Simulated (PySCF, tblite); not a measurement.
# C₄H₆O: protonation, NMR shifts

What do calculations give for the protonation, NMR shifts of C₄H₆O (`C=CC(C)=O`)?

Programs: tblite 0.8.0 and PySCF 2.14.0, with routines of our own; each step states its level. All values are computed. Atoms count from 0.

## Step 1: The system as given

11 atoms, charge 0, multiplicity 1; geometry from: start built from the parent or by distance geometry.

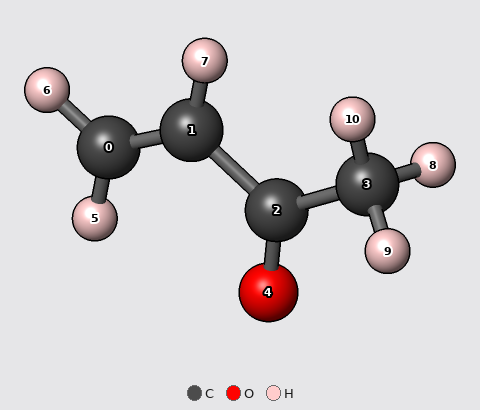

The starting geometry (carbon dark grey, oxygen red, hydrogen pink).

## Step 2: Optimising the geometry with GFN2-xTB

What the job is given:

```
{"job": {"kind": "relax", "xc": "GFN2-xTB", "basis": "xTB"}, "charge": 0, "multiplicity": 1}
C     -2.011800     0.006500     0.279500
C     -0.843300    -0.165300    -0.310500
C      0.439700     0.198800     0.425400
C      1.716600    -0.019200    -0.324500
O      0.398900     0.672200     1.568900
H     -2.132500     0.442800     1.269400
H     -2.941900    -0.258000    -0.240100
H     -0.733000    -0.596300    -1.271900
H      2.220300    -0.920400     0.116900
H      2.351700     0.841600    -0.185400
H      1.546000    -0.197400    -1.379600
```

On the command line:

```sh
OMP_NUM_THREADS=1 python redox_run.py task.json out
```

This one command runs all jobs of the session in turn.

Standard output:

```text
step      E/eV     max force
  0    -425.41278    2.175
  1    -425.47903    2.234
  2    -425.50912    0.439
  3    -425.51451    0.152
  4    -425.51731    0.159
  5    -425.51859    0.150
  6    -425.51917    0.071
  7    -425.51966    0.074
  8    -425.52001    0.045
  9    -425.52014    0.041
 10    -425.52037    0.054
 11    -425.52062    0.078
 12    -425.52086    0.057
 13    -425.52100    0.032
 14    -425.52108    0.024
 15    -425.52117    0.046
 16    -425.52129    0.047
 17    -425.52142    0.034
 18    -425.52155    0.044
 19    -425.52173    0.061
 20    -425.52203    0.104
 21    -425.52251    0.125
 22    -425.52318    0.102
 23    -425.52405    0.084
 24    -425.52520    0.103
 25    -425.52721    0.230
 26    -425.53054    0.410
 27    -425.53268    0.345
 28    -425.53571    0.323
 29    -425.53952    0.137
 30    -425.54191    0.117
 31    -425.54533    0.197
 32    -425.54694    0.197
 33    -425.54902    0.151
 34    -425.55128    0.092
 35    -425.55193    0.097
 36    -425.55252    0.105
 37    -425.55313    0.086
 38    -425.55374    0.085
 39    -425.55429    0.065
 40    -425.55458    0.059
 41    -425.55483    0.046
 42    -425.55502    0.039
 43    -425.55520    0.031
 44    -425.55528    0.026
 45    -425.55532    0.017
 46    -425.55535    0.018
 47    -425.55538    0.011
 48    -425.55540    0.011
 49    -425.55541    0.008
```

Hardware: 1 thread of Intel Xeon Platinum 8559C, shared host.

Relaxation path: (not every step is listed)

```csv
step,energy from step 0 (eV),largest force (eV/Å)
0,0.0000,2.1750
1,-0.0663,2.2337
2,-0.0963,0.4387
3,-0.1017,0.1517
4,-0.1045,0.1591
5,-0.1058,0.1503
6,-0.1064,0.0706
7,-0.1069,0.0744
8,-0.1072,0.0448
11,-0.1078,0.0777
14,-0.1083,0.0242
17,-0.1086,0.0342
20,-0.1092,0.1036
23,-0.1113,0.0841
26,-0.1178,0.4104
29,-0.1267,0.1365
32,-0.1342,0.1971
35,-0.1392,0.0971
38,-0.1410,0.0851
41,-0.1420,0.0463
44,-0.1425,0.0260
45,-0.1425,0.0171
46,-0.1426,0.0176
47,-0.1426,0.0112
48,-0.1426,0.0111
49,-0.1426,0.0079
```

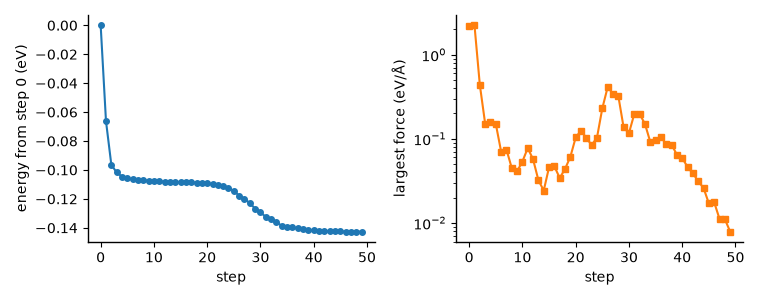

Energy and largest force along the relaxation.

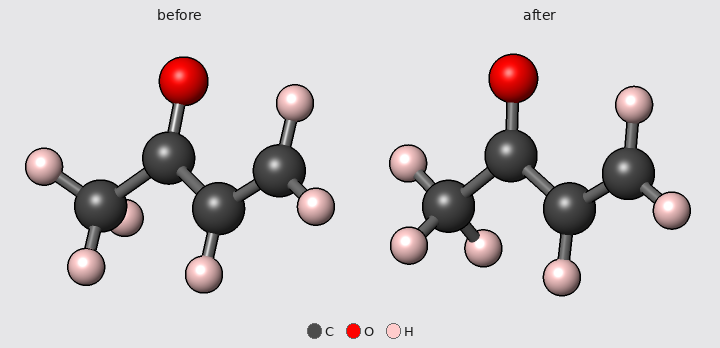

Before and after, at one scale.

Close pairs (by a distance rule), those that changed most:

| bond | before (Å) | after (Å) | change (Å) |
| --- | --- | --- | --- |
| C1–C2 | 1.523 | 1.482 | -0.041 |
| C3–H8 | 1.123 | 1.088 | -0.034 |
| C2–O4 | 1.238 | 1.209 | -0.029 |
| C1–H7 | 1.059 | 1.081 | +0.021 |
| C0–H6 | 1.098 | 1.077 | -0.021 |
| C2–C3 | 1.497 | 1.508 | +0.012 |
| C0–H5 | 1.088 | 1.078 | -0.010 |
| C3–H9 | 1.079 | 1.086 | +0.008 |

The end geometry stands in the next job.

## Step 3: Infrared spectrum with GFN2-xTB

What the job is given:

```
{"job": {"kind": "ir", "xc": "GFN2-xTB", "basis": "xTB"}, "charge": 0, "multiplicity": 1}
C     -2.007864    -0.045966     0.286268
C     -0.801966    -0.252509    -0.226944
C      0.409700     0.335455     0.391303
C      1.697057    -0.009577    -0.315014
O      0.368189     1.031912     1.378580
H     -2.117044     0.564196     1.168764
H     -2.903700    -0.463660    -0.141053
H     -0.653923    -0.856608    -1.110689
H      1.823556    -1.090468    -0.334043
H      2.541041     0.447402     0.194175
H      1.655803     0.345164    -1.343275
```

Standard output:

```text
mode    cm-1     km/mol
  1      75.6      1.13
  2     130.9      0.62
  3     249.3      4.48
  4     404.5      3.76
  5     423.4      0.51
  6     595.3      9.85
  7     659.9      3.03
  8     818.4      4.55
  9     915.3      3.52
 10     979.0     16.27
 11     992.8     18.62
 12    1018.2     31.58
 13    1049.2     15.26
 14    1166.0    132.91
 15    1289.0     24.62
 16    1365.1     27.30
 17    1379.1     22.55
 18    1453.5     12.04
 19    1459.9      9.87
 20    1656.4     67.32
 21    1745.9    230.31
 22    3021.1     11.87
 23    3026.9      4.55
 24    3060.5     11.87
 25    3074.0     27.16
 26    3097.3      7.70
 27    3130.9     24.01
ZPE 228.710  H(298)-E 246.928  G(298)-E 152.778 kJ/mol  S 315.78 J/(mol K)
```

Hardware: 1 thread of Intel Xeon Platinum 8559C, shared host.

Which atoms move in the most intense modes:

```csv
cm⁻¹,km/mol,atoms
1018,31.6,"H7 45 %, H5 43 %"
1166,132.9,"C2 48 %, H7 18 %, H9 16 %, C3 11 %"
1289,24.6,"H7 54 %, C1 14 %, H5 10 %, C0 10 %"
1365,27.3,"H8 28 %, H10 28 %, H9 21 %, C3 20 %"
1656,67.3,"C1 47 %, C0 40 %"
1746,230.3,"C2 58 %, O4 34 %"
3074,27.2,H7 89 %
3131,24.0,"H6 53 %, H5 35 %"
```

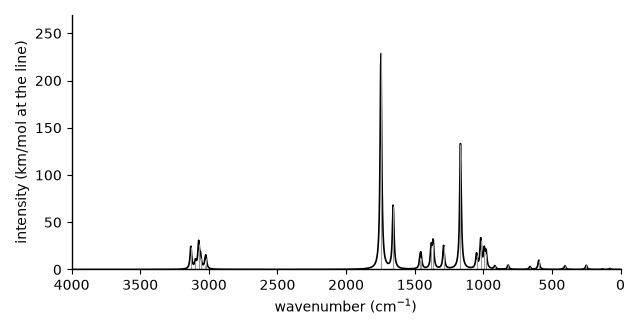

The infrared spectrum from these modes, unscaled. Lines are broadened to a width of 14 cm⁻¹ (Lorentzian).

## Step 4: Optimising the geometry at PBE0-D3(BJ)/def2-SVP

Settings changed since step 3:

```diff
@@ -1,2 +1,2 @@
-{"job": {"kind": "ir", "xc": "GFN2-xTB", "basis": "xTB"}, "charge": 0, "multiplicity": 1}
+{"job": {"xc": "PBE0", "basis": "def2-SVP", "d3": "d3bj", "grid": 1, "kind": "geom"}, "charge": 0, "multiplicity": 1}
 C     -2.007864    -0.045966     0.286268
```

Standard output:

```text
step   0  E = -230.79747364  max force = 0.009801
step   1  E = -230.79869884  max force = 0.001941
step   2  E = -230.79871531  max force = 0.000256
step   3  E = -230.79871601  max force = 0.000459
step   4  E = -230.79871715  max force = 0.000332
optimisation converged
```

Run time: 15 s. Hardware: 1 thread of Intel Xeon Platinum 8559C, shared host.

Along the way:

| step | energy from step 0 (eV) | largest force component (eV/Å) |
| --- | --- | --- |
| 0 | 0.0000 | 0.5040 |
| 1 | -0.0333 | 0.0998 |
| 2 | -0.0338 | 0.0132 |
| 3 | -0.0338 | 0.0236 |
| 4 | -0.0338 | 0.0171 |

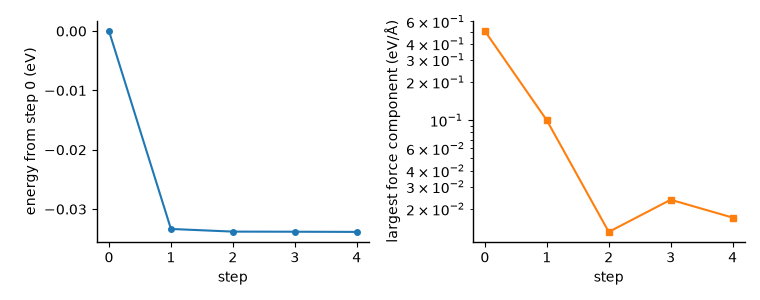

Energy and force, step by step.

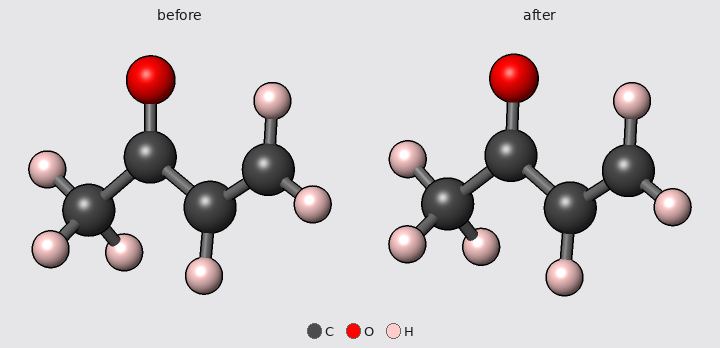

The geometry before (left) and after (right).

Distances of close pairs at the start and the end, largest changes first:

```
  bond  before (Å)  after (Å)  change (Å)
 C0–H5       1.078      1.094      +0.016
 C0–H6       1.077      1.092      +0.015
 C1–H7       1.081      1.095      +0.014
 C3–H8       1.088      1.102      +0.013
C3–H10       1.089      1.102      +0.013
 C1–C2       1.482      1.495      +0.013
 C3–H9       1.086      1.097      +0.010
 C0–C1       1.327      1.336      +0.009
```

The end geometry stands in the next job.

```csv
at the end point,value
point group (found at 0.08 Å tolerance),Cs
"rotational constants (GHz, main isotopes)","10.301, 4.016, 2.943"
dipole moment (D),2.65
```

## Step 5: Harmonic vibrations (C₄H₆O): PBE0-D3(BJ)/def2-SVP

What the job is given:

```
{"job": {"xc": "PBE0", "basis": "def2-SVP", "d3": "d3bj", "grid": 2, "kind": "hessian"}, "charge": 0, "multiplicity": 1}
C     -2.028991    -0.065638     0.234385
C     -0.808357    -0.280282    -0.263181
C      0.394385     0.324478     0.386810
C      1.722916     0.022576    -0.257299
O      0.299517     1.017189     1.375086
H     -2.136208     0.560055     1.125772
H     -2.926831    -0.493155    -0.217282
H     -0.658037    -0.899506    -1.153380
H      1.894938    -1.065423    -0.282205
H      2.528779     0.514449     0.300436
H      1.725909     0.369422    -1.303112
```

Standard output:

```text
coarse grid: 9152 points
cycle   1  E = -230.6313011056  dE =  5.385e-01  |g| = 7.711e-01  |ddm| = 3.412e+00
cycle   2  E = -230.2227799177  dE =  4.085e-01  |g| = 1.611e+00  |ddm| = 3.520e+00
cycle   3  E = -230.7533280873  dE = -5.305e-01  |g| = 1.423e-01  |ddm| = 2.797e+00
cycle   4  E = -230.7580688536  dE = -4.741e-03  |g| = 5.136e-02  |ddm| = 1.840e-01
cycle   5  E = -230.7586804101  dE = -6.116e-04  |g| = 1.408e-02  |ddm| = 5.515e-02
cycle   6  E = -230.7587249358  dE = -4.453e-05  |g| = 4.912e-03  |ddm| = 1.565e-02
cycle   7  E = -230.7587305516  dE = -5.616e-06  |g| = 1.460e-03  |ddm| = 5.274e-03
final grid: 88272 points
cycle   8  E = -230.7987147703  dE = -1.665e-06  |g| = 1.112e-02  |ddm| = 2.069e-02
cycle   9  E = -230.7986440510  dE =  7.072e-05  |g| = 2.184e-02  |ddm| = 3.224e-02
cycle  10  E = -230.7987406290  dE = -9.658e-05  |g| = 1.738e-03  |ddm| = 2.324e-02
cycle  11  E = -230.7987413165  dE = -6.875e-07  |g| = 2.514e-04  |ddm| = 1.689e-03
cycle  12  E = -230.7987413315  dE = -1.504e-08  |g| = 9.678e-05  |ddm| = 3.518e-04
cycle  13  E = -230.7987413340  dE = -2.409e-09  |g| = 1.670e-05  |ddm| = 1.084e-04
cycle  14  E = -230.7987413340  dE = -7.350e-11  |g| = 3.958e-06  |ddm| = 2.576e-05
converged SCF energy = -230.7987413340

mode    cm-1
  1     112.0
  2     121.5
  3     272.2
  4     418.0
  5     467.8
  6     610.6
  7     682.9
  8     798.1
  9     955.1
 10    1004.4
 11    1025.7
 12    1035.5
 13    1070.9
 14    1206.1
 15    1311.6
 16    1361.6
 17    1410.2
 18    1429.4
 19    1442.7
 20    1710.7
 21    1850.0
 22    3058.3
 23    3146.0
 24    3168.2
 25    3196.1
 26    3202.2
 27    3282.8
ZPE 235.369  H(298)-E 253.132  G(298)-E 159.774 kJ/mol  S 313.12 J/(mol K)
```

It took 1.7 min on 1 thread of Intel Xeon Platinum 8559C, shared host; peak memory 1.5 GiB.

Zero-point energy 235.37 kJ/mol (xTB gave 228.71).

## Step 6: Single point (C4H6O): wB97X-D3(BJ)/def2-TZVP

Geometry: PBE0-D3(BJ)/def2-SVP.

Settings changed since step 5:

```diff
@@ -1,2 +1,2 @@
-{"job": {"xc": "PBE0", "basis": "def2-SVP", "d3": "d3bj", "grid": 2, "kind": "hessian"}, "charge": 0, "multiplicity": 1}
+{"job": {"kind": "sp", "xc": "wB97X", "basis": "def2-TZVP", "d3": "d3bj", "grid": 2}, "charge": 0, "multiplicity": 1}
 C     -2.028991    -0.065638     0.234385
```

Standard output:

```text
coarse grid: 9152 points
cycle   1  E = -231.2821937485  dE =  7.374e-01  |g| = 8.212e-01  |ddm| = 2.433e+00
cycle   2  E = -231.1576667223  dE =  1.245e-01  |g| = 1.235e+00  |ddm| = 2.212e+00
cycle   3  E = -231.4232136380  dE = -2.655e-01  |g| = 5.294e-02  |ddm| = 1.522e+00
cycle   4  E = -231.4239766842  dE = -7.630e-04  |g| = 3.095e-02  |ddm| = 9.943e-02
cycle   5  E = -231.4242342400  dE = -2.576e-04  |g| = 9.666e-03  |ddm| = 3.819e-02
cycle   6  E = -231.4242661650  dE = -3.192e-05  |g| = 3.387e-03  |ddm| = 2.189e-02
cycle   7  E = -231.4242716619  dE = -5.497e-06  |g| = 1.420e-03  |ddm| = 9.412e-03
final grid: 88272 points
cycle   8  E = -231.4144875469  dE = -3.451e-05  |g| = 5.250e-03  |ddm| = 3.740e-02
cycle   9  E = -231.4144853448  dE =  2.202e-06  |g| = 6.580e-03  |ddm| = 7.497e-03
cycle  10  E = -231.4144925418  dE = -7.197e-06  |g| = 5.458e-04  |ddm| = 5.236e-03
cycle  11  E = -231.4144925975  dE = -5.573e-08  |g| = 2.238e-04  |ddm| = 4.956e-04
cycle  12  E = -231.4144926123  dE = -1.472e-08  |g| = 6.773e-05  |ddm| = 3.204e-04
cycle  13  E = -231.4144926137  dE = -1.420e-09  |g| = 2.051e-05  |ddm| = 1.252e-04
converged SCF energy = -231.4144926137
```

It took 7 s on 1 thread of Intel Xeon Platinum 8559C, shared host; peak memory 0.64 GiB.

## Step 7: Optimising the geometry with GFN2-xTB

This step treats C₄H₇O+, `C=CC(C)=[OH+]`.

What the job is given:

```
{"job": {"kind": "relax", "xc": "GFN2-xTB", "basis": "xTB"}, "charge": 1, "multiplicity": 1}
C     -2.012700    -0.071800     0.229100
C     -0.819100    -0.271600    -0.286200
C      0.411800     0.316900     0.390000
C      1.720400     0.037200    -0.277900
O      0.296300     1.013300     1.386400
H     -2.147200     0.558300     1.117000
H     -2.926400    -0.487300    -0.228300
H     -0.646600    -0.890500    -1.148400
H      1.903900    -1.072300    -0.283400
H      2.519400     0.511800     0.305700
H      1.719000     0.365500    -1.310000
H      0.372800     1.535500     2.210300
```

Standard output:

```text
step      E/eV     max force
  0    -426.38918    3.546
  1    -426.50026    3.699
  2    -426.60512    1.312
  3    -426.68742    1.715
  4    -426.76631    5.288
  5    -426.92508    2.628
  6    -427.02484    1.468
  7    -427.16333    1.666
  8    -427.20851    0.895
  9    -427.23836    0.849
 10    -427.34014    0.950
 11    -427.36747    0.504
 12    -427.38707    0.385
 13    -427.40752    0.323
 14    -427.41639    0.239
 15    -427.42064    0.181
 16    -427.42315    0.152
 17    -427.42614    0.166
 18    -427.42904    0.175
 19    -427.43112    0.125
 20    -427.43212    0.082
 21    -427.43276    0.095
 22    -427.43338    0.078
 23    -427.43383    0.059
 24    -427.43410    0.038
 25    -427.43428    0.042
 26    -427.43442    0.034
 27    -427.43449    0.021
 28    -427.43452    0.013
 29    -427.43454    0.011
 30    -427.43455    0.009
```

Step by step:

```csv
step,energy from step 0 (eV),largest force (eV/Å)
0,0.0000,3.5464
1,-0.1111,3.6995
2,-0.2159,1.3118
3,-0.2982,1.7148
4,-0.3771,5.2881
5,-0.5359,2.6278
6,-0.6357,1.4677
7,-0.7741,1.6662
8,-0.8193,0.8952
9,-0.8492,0.8493
10,-0.9510,0.9501
11,-0.9783,0.5039
12,-0.9979,0.3847
13,-1.0183,0.3231
14,-1.0272,0.2386
15,-1.0315,0.1806
16,-1.0340,0.1525
17,-1.0370,0.1664
18,-1.0399,0.1753
19,-1.0419,0.1254
20,-1.0429,0.0824
21,-1.0436,0.0954
22,-1.0442,0.0775
23,-1.0446,0.0589
24,-1.0449,0.0379
25,-1.0451,0.0420
26,-1.0452,0.0345
27,-1.0453,0.0207
28,-1.0453,0.0126
29,-1.0454,0.0107
30,-1.0454,0.0090
```

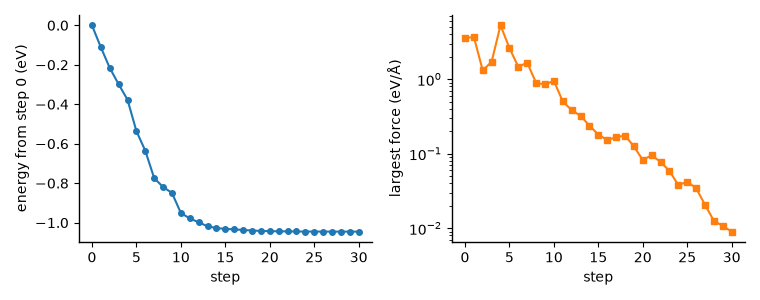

Energy and force, step by step.

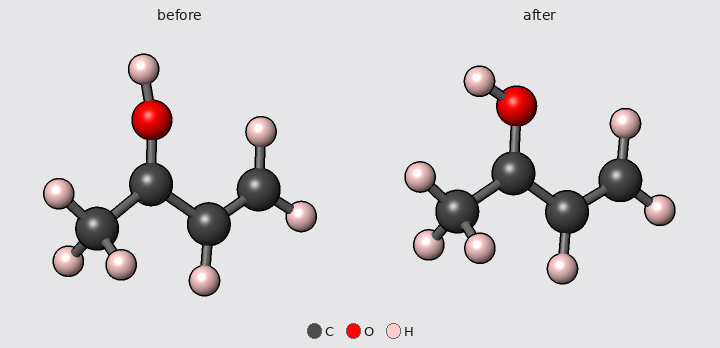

Before and after, at one scale.

Distances of close pairs at the start and the end, largest changes first:

```
  bond  before (Å)  after (Å)  change (Å)
 C1–C2       1.523      1.437      -0.086
 C2–O4       1.221      1.279      +0.058
 C2–C3       1.496      1.463      -0.032
 C3–H8       1.125      1.094      -0.031
 C0–C1       1.315      1.344      +0.029
 C0–H6       1.103      1.078      -0.025
 C0–H5       1.097      1.080      -0.017
C3–H10       1.083      1.093      +0.010
```

The next job starts from the end point, and lists it.

## Step 8: Vibrational analysis with GFN2-xTB

What the job is given:

```
{"job": {"kind": "ir", "xc": "GFN2-xTB", "basis": "xTB"}, "charge": 1, "multiplicity": 1}
C     -2.070261    -0.086282     0.199598
C     -0.817759    -0.267061    -0.253140
C      0.328943     0.310221     0.391971
C      1.662428     0.079071    -0.164683
O      0.143575     1.013111     1.444250
H     -2.275941     0.508032     1.077399
H     -2.915562    -0.530129    -0.300930
H     -0.624910    -0.862505    -1.134183
H      1.868435    -0.994196    -0.207728
H      2.453014     0.573104     0.397698
H      1.697447     0.410333    -1.206104
H      0.942248     1.391331     1.860226
```

Standard output:

```text
mode    cm-1     km/mol
  1      84.0      1.31
  2     121.9     16.34
  3     261.5      2.18
  4     404.3      8.37
  5     415.8      1.73
  6     558.0      7.33
  7     618.5     65.82
  8     709.4     80.70
  9     850.2      6.98
 10     934.6      0.79
 11     961.6     37.57
 12     985.2     14.46
 13     996.6     80.27
 14    1029.7     58.49
 15    1084.5     74.08
 16    1249.0     83.14
 17    1325.3     22.90
 18    1330.7    174.24
 19    1377.3     29.66
 20    1386.2    194.59
 21    1422.2    183.85
 22    1482.0    190.97
 23    1596.7    158.06
 24    2965.0     23.90
 25    2997.8     43.63
 26    3044.2      1.01
 27    3086.4      4.49
 28    3093.4     10.98
 29    3132.3     10.21
 30    3321.5    159.38
ZPE 256.158  H(298)-E 274.813  G(298)-E 179.933 kJ/mol  S 318.23 J/(mol K)
```

Which atoms move in the most intense modes:

```csv
cm⁻¹,km/mol,atoms
709,80.7,"H11 61 %, C1 13 %"
1249,83.1,H7 65 %
1331,174.2,"H10 32 %, H8 32 %, C3 12 %"
1386,194.6,"C2 32 %, H6 14 %, H9 11 %"
1422,183.8,"H9 20 %, C2 20 %, H10 19 %, H8 17 %"
1482,191.0,"C2 49 %, O4 15 %, H9 11 %"
1597,158.1,"C1 46 %, C0 36 %"
3322,159.4,H11 94 %
```

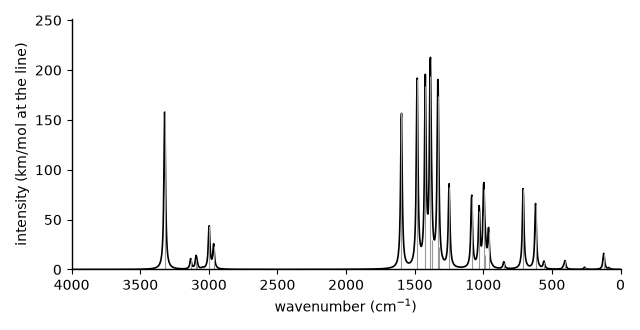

The infrared spectrum from these modes, unscaled. Lines are broadened to a width of 14 cm⁻¹ (Lorentzian).

## Step 9: Geometry optimisation at PBE0-D3(BJ)/def2-SVP

This step treats C₄H₇O+, `C=CC(C)=[OH+]`.

Settings changed since step 8:

```diff
@@ -1,2 +1,2 @@
-{"job": {"kind": "ir", "xc": "GFN2-xTB", "basis": "xTB"}, "charge": 1, "multiplicity": 1}
+{"job": {"xc": "PBE0", "basis": "def2-SVP", "d3": "d3bj", "grid": 1, "kind": "geom"}, "charge": 1, "multiplicity": 1}
 C     -2.070261    -0.086282     0.199598
```

Standard output:

```text
step   0  E = -231.13267697  max force = 0.008804
step   1  E = -231.13375228  max force = 0.002180
step   2  E = -231.13369554  max force = 0.000769
step   3  E = -231.13379474  max force = 0.000517
step   4  E = -231.13379106  max force = 0.000270
step   5  E = -231.13379512  max force = 0.000075
optimisation converged
```

Run time: 16 s. Hardware: 1 thread of Intel Xeon Platinum 8559C, shared host.

Step by step: (the energy doesn't fall at every step)

```csv
step,energy from step 0 (eV),largest force component (eV/Å)
0,0.0000,0.4527
1,-0.0293,0.1121
2,-0.0277,0.0395
3,-0.0304,0.0266
4,-0.0303,0.0139
5,-0.0304,0.0039
```

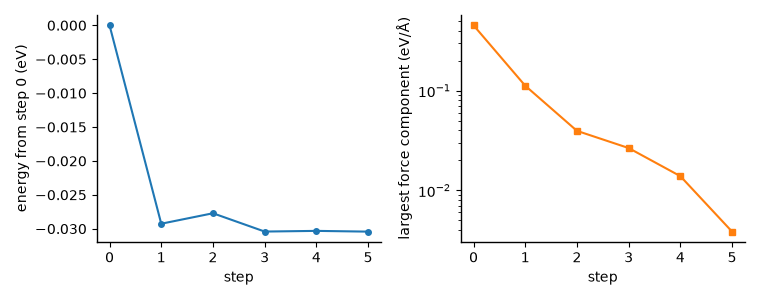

Energy and largest force along the relaxation.

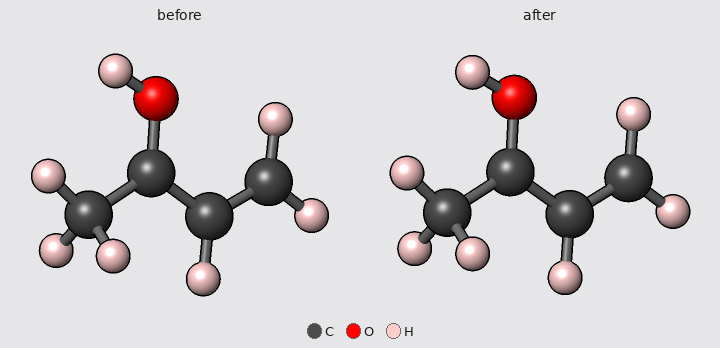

Before and after, at one scale.

Distances of close pairs at the start and the end, largest changes first:

```
  bond  before (Å)  after (Å)  change (Å)
 C0–H6       1.078      1.094      +0.016
 C0–H5       1.080      1.094      +0.015
 C1–H7       1.081      1.093      +0.012
 C3–H8       1.094      1.104      +0.011
C3–H10       1.093      1.104      +0.010
 C3–H9       1.089      1.098      +0.010
 C2–C3       1.463      1.471      +0.008
 C0–C1       1.344      1.351      +0.007
```

The next job starts from the end point, and lists it.

```
                         at the end point                value
rotational constants (GHz, main isotopes)  9.803, 4.012, 2.898
```

(Part 1 of 4 ends here.)
